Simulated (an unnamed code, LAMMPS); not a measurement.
# A ladder of settings on water on graphene at 360 K (171 atoms), part 3 of 3

Aim: see how far forces and energy of water on graphene at 360 K (171 atoms) move when the settings change, and what each change costs. A setting counts as converged where the r.m.s. difference of forces stays under 1 % of the r.m.s. force.

unnamed code; Kohn-Sham DFT, PBE+D4, PAW (set soft_2), plane waves.

The cell: 60 C, 37 O and 74 H. The network of contacts between molecules at the start is that of the classical potential that made the cell. One k-point is far too coarse for the carbon or group-IV sheet, and it can put spurious forces of up to about 1 eV/Å on the sheet's atoms. Beside vacuum, support functions can miss their usual error bounds without a warning. Only the Γ point is sampled, in a cell whose shortest periodic width is 12 Å.

So far. Step 7 (Support functions medium): Forces differ from the reference by 10 meV/Å r.m.s., 2.1 % of their size, over a tolerance of 1 %; the energy by -5.0 meV/atom. It took 96 s and 12 cycles; the reference's time can't be set against it, since the two runs asked for unlike analyses. Step 8 (Own harder PAW set (930 eV)): Forces differ from the reference by 11 meV/Å r.m.s., 2.2 % of their size.

## Step 10: What the reference run shows (continued)

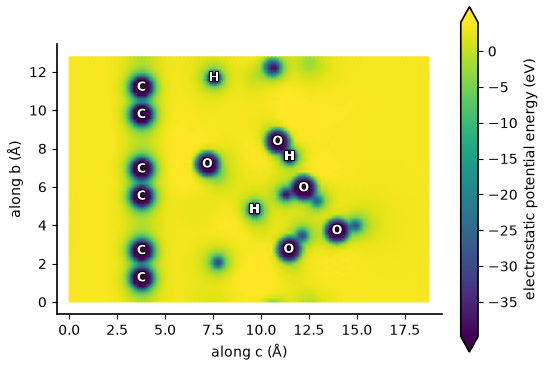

Electrostatic potential energy in the cb plane at fractional x = 0.386, with atoms of C and O and H within 0.2 Å of it. With pseudopotentials it is smooth inside the atoms' cores, unlike the true potential. The map starts off the cell's origin, so that atoms lie inside it.

Mean Löwdin charges: C +0.04, H +0.40, O -0.70 e (they miss 1.1 % of the electrons, so they add up to more than the cell's charge).

## Step 11: Distances and neighbours

Bonds and neighbours are counted at the geometry of the runs.

Normalised to the volume that the atoms fill. g(r), total and by pair (bins of 0.2 Å):

```tsv
r (Å)	total	H-H	H-C	H-O	C-C	C-O	O-O
0.90	2.13	0.00	0.00	11.35	0.00	0.00	0.00
1.10	2.04	0.00	0.00	10.85	0.00	0.00	0.00
1.30	0.00	0.00	0.00	0.00	0.00	0.00	0.00
1.50	2.49	0.00	0.00	0.00	20.25	0.00	0.00
1.70	0.96	4.21	0.00	0.90	0.00	0.00	0.00
1.90	0.57	0.88	0.00	2.17	0.00	0.00	0.00
2.10	0.47	1.34	0.00	1.19	0.00	0.00	0.00
2.30	0.39	1.67	0.00	0.40	0.00	0.00	0.00
2.50	2.14	1.77	0.03	0.72	13.40	0.00	0.18
2.70	0.52	1.50	0.03	0.66	0.00	0.00	2.29
2.90	1.40	1.41	0.04	1.31	5.15	0.00	5.04
3.10	0.73	1.18	0.25	1.77	0.00	0.15	1.62
3.30	0.77	1.23	0.24	2.01	0.00	0.20	1.33
3.50	0.76	1.39	0.21	1.81	0.00	0.21	1.28
3.70	1.55	1.42	0.39	1.82	5.75	0.27	1.57
3.90	0.90	1.62	0.45	1.74	0.00	0.44	1.35
4.10	0.69	1.31	0.43	0.98	0.00	0.55	1.08
4.30	1.35	1.49	0.48	1.25	4.50	0.56	1.17
4.50	0.71	1.11	0.51	1.04	0.00	0.64	1.18
4.70	0.82	1.32	0.64	1.26	0.00	0.56	1.15
4.90	1.12	1.16	0.51	1.06	3.39	0.57	1.00
5.10	1.10	1.09	0.53	1.05	3.13	0.54	1.44
5.30	0.70	1.06	0.54	1.21	0.00	0.50	0.82
5.50	0.75	1.09	0.60	1.11	0.00	0.58	1.51
5.70	0.82	1.02	0.56	0.97	1.27	0.53	0.96
5.90	0.72	1.05	0.64	1.11	0.00	0.50	0.93
6.10	0.93	0.98	0.51	0.99	2.15	0.56	1.09
6.30	0.69	0.91	0.57	1.02	0.00	0.65	1.15
```

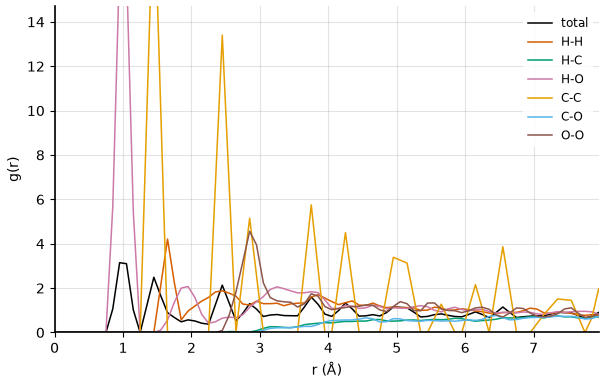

Pair distribution functions, lightly smoothed, with peaks cut at 14.

Bonds by pair of elements; cutoffs follow the first minimum of g(r), held within bounds set by covalent radii, and pairs that aren't listed don't count as bonded:

```tsv
pair A-B	cutoff (Å)	bonds	mean length (Å)	spread (Å)	shortest (Å)	B about A	A about B
H-O	1.21	74	1	0	1	1	2
C-C	1.82	90	1.42	0	1.42	3	3
```

How many atoms have how many bonded neighbours:

```tsv
element	mean	1	2	3
C	3	0	0	60
H	1	74	0	0
O	2	0	37	0
```

Hydrogen bonds between water molecules (O–O under 3.5 Å, H–O···O angle under 30°):

```tsv
hydrogen bonds to other water	molecules
0	0
1	3
2	7
3	15
4	10
5	2
```

With the cutoffs above, all C atoms have 3, all H atoms have 1 and all O atoms have 2 bonded neighbours. The 37 water molecules hold 3.03 hydrogen bonds each to other water on average, with a mean O–O distance of 2.90 Å.

Local excerpt of 14 atoms (numbers count through the whole input) about H120, which bears the longest force; x, y, z are measured from there.

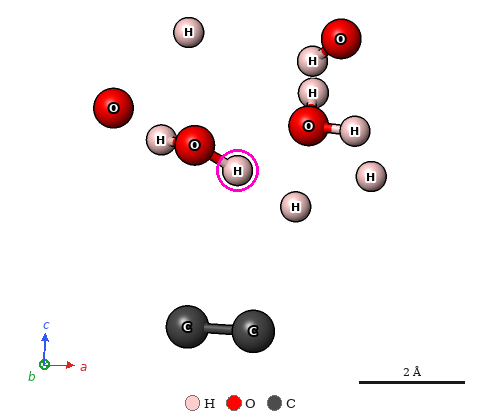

The atoms of the table, within 3.3 Å (arrows a, b, c point along x, y, z); some may hide others; the central atom is ringed.

```tsv
atom	x	y	z	distance (Å)	bonds	Löwdin charge (e)	Fx	Fy	Fz (eV/Å)
H120	0.00	0.00	0.00	0.00	1	0.39	-1.39	0.13	0.79
O118	-0.86	-0.26	0.45	1.00	2	-0.73	0.48	-0.09	-0.36
H119	-1.46	0.53	0.50	1.63	1	0.38	0.76	-0.08	-0.26
O160	1.40	1.75	0.88	2.41	2	-0.70	0.39	-0.53	-0.03
H146	1.33	0.16	2.16	2.55	1	0.38	0.85	-0.61	0.15
H162	2.27	1.25	0.84	2.72	1	0.38	-0.79	1.21	0.36
H66	-1.10	-0.57	2.61	2.89	1	0.39	1.18	-0.87	0.23
H150	1.02	-2.71	-0.56	2.95	1	0.40	1.14	-0.12	0.83
C47	0.44	-0.59	-3.04	3.13	3	0.03	-0.03	0.04	0.02
C48	-0.79	0.12	-3.04	3.15	3	0.04	-0.03	0.02	-0.01
O73	-2.35	1.89	1.02	3.18	2	-0.67	-1.00	-0.07	0.12
O145	1.82	-0.57	2.64	3.26	2	-0.73	-0.15	0.24	0.11
H161	1.50	2.54	1.49	3.30	1	0.38	0.06	-0.87	-0.32
H149	2.46	-2.28	0.08	3.35	1	0.39	-0.36	-0.40	-0.01
```

The column of bonds counts only the pairs H-O within 1.21 Å, C-C within 1.82 Å; other neighbours, such as metal atoms beside each other in a compound, aren't counted, and periodic images can show an atom twice.

## Step 12: Outcome

| Item | Value |
| --- | --- |
| free energy per atom | -217.8143 eV/atom |
| r.m.s. force component | 0.486 eV/Å |
| wall time of the 4 DFT runs | 4.1 min |

What this shows: No finished run tests a higher cutoff or a denser k-mesh on its own, so convergence there is open. Of the numerical variants, support functions medium (2.1 %) lies over 1 %. Among the changes of functional, dispersion, potentials or spin set against this reference, functional PBEsol+D4 moves the forces most, by 78 meV/Å r.m.s. (16 %). At 171 atoms the run with support functions medium takes roughly 3.0 times the time of plane waves (whose run also made extra analyses, so the like-for-like ratio is larger), in 12 SCF cycles against 10. In energy the support functions at preset levels lie below plane waves at 420 eV. Their grid holds more waves than that cutoff, so part of the difference is likely the reference's own basis error.

No gap is quoted: the bands of a honeycomb sheet meet or nearly meet at one point of the zone, so the spacing of levels depends on whether the mesh holds it and on how the neighbours disturb the sheet. With the cutoffs above, all C atoms have 3, all H atoms have 1 and all O atoms have 2 bonded neighbours. The 37 water molecules hold 3.03 hydrogen bonds each to other water on average, with a mean O–O distance of 2.90 Å.

**Limits.** The force components of 0.49 eV/Å r.m.s. hold both thermal displacement and the mismatch between the potential that made the cell and DFT, above all in bond lengths inside molecules.

Measured cost of this study's runs, whether or not they are used above (H74C60O37, 171 atoms), on shared hosts:

| program | run | level | k-mesh | cutoff | hardware | wall time |
| --- | --- | --- | --- | --- | --- | --- |
| unnamed code | SCF and DOS | PBE+D4 | 1×1×1 | 420 eV | 8 threads of Arm Neoverse V2 | 32 s |
| unnamed code | SCF and DOS | PBEsol+D4 | 1×1×1 | 420 eV | 8 threads of Arm Neoverse V2 | 26 s |
| unnamed code | SCF and DOS | PBE+D4, medium-accuracy support functions | 1×1×1 | 464 eV | 8 threads of Arm Neoverse V2 | 96 s |
| unnamed code | SCF and DOS | PBE+D4 | 1×1×1 | 930 eV | 8 threads of Arm Neoverse V2 | 91 s |

[Logs are printed without paths, hosts, clocks, repeated set-up lines and the standing remarks that a program may print on its own settings, such as how far it seeks lower states.]

[Hosts, paths, dates, database ids (printed as entryN), source tags and the programs' standing remarks are cut or masked in the printed files.]
